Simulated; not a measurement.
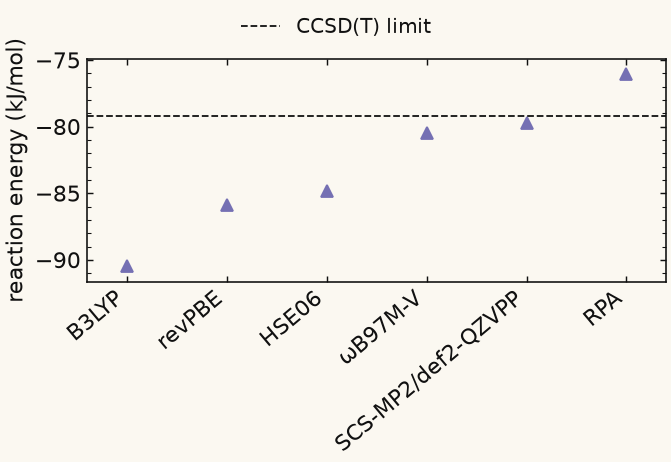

Electronic reaction energy of C₂H₅ClF₂Si (CC[Si](F)(F)Cl) + H₂ ([H][H]) → CH₃ClF₂Si (C[Si](F)(F)Cl) + CH₄ (C) (SMILES in brackets) at several levels (functionals in def2-TZVPP unless a basis is named), isolated molecules at PBE0-D4 triple-zeta geometries, minima by their frequencies, no zero-point or thermal terms. The line is frozen-core CCSD(T) at the basis limit (MP2 extrapolated from triple and quadruple zeta, plus CCSD(T) less MP2 in a smaller set). RPA holds a correlation term that converges slowly with the basis, so part of the distance to the limit is basis error. No dispersion term is added to B3LYP, revPBE and HSE06. The distance of SCS-MP2/def2-QZVPP to the limit includes basis error.

**What do zero-point energy and temperature add?**

Zero-point change 14.9 kJ/mol; at 298.15 K and 1 bar the CCSD(T) limit plus thermal terms gives an enthalpy of reaction of −66.5 and a free energy of −73.4 kJ/mol (harmonic PBE0-D4 modes, ideal gas).

**What range do the values span, the line included?**

From −90.5 kJ/mol (B3LYP) to −76.0 kJ/mol (RPA).

Caveats: one conformer of each flexible molecule.
